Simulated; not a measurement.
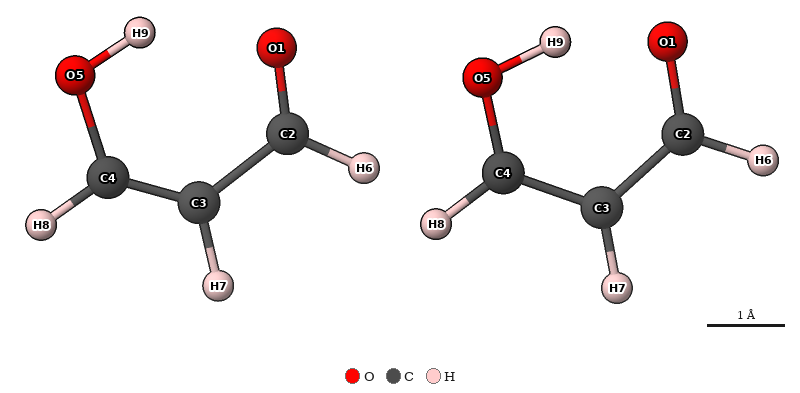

Two geometries of C$_{3}$H$_{4}$O$_{2}$ (coarse preliminary run), drawn at one scale. One is the start of a relaxation, the other its converged end. The picture is a ball-and-stick view, seen at a tilt.

All numbers below come from an electronic-structure code, RKS PBE-D4/def2-SVP. Settings: force threshold 0.03 eV/Å; at most 200 steps.

Which geometry has the lower energy?

Answer. The right one is the relaxed one. The start comes from a force field. The atom that moves furthest after the best rigid fit is H9 (0.25 Å). By element the largest moves are H 0.25 Å, O 0.15 Å, C 0.09 Å. Among the contacts that change: O1–H9 1.823 → 1.478 Å, C3–C4 1.252 → 1.388 Å, C4–O5 1.436 → 1.309 Å, O1–C2 1.162 → 1.259 Å. Bond angles that change, for instance: C2–C3–C4 125.6° → 117.2°, O5–C4–H8 107.5° → 114.9°, C2–C3–H7 114.8° → 121.6°. After 7 geometry steps the energy has fallen by 102.3 kJ/mol. The largest force component goes from 8.9 to 0.018 eV/Å.

Cost: the run behind this (9 atoms in its input) took 7.5 s on 2 threads (processor not recorded). The program was a development build.
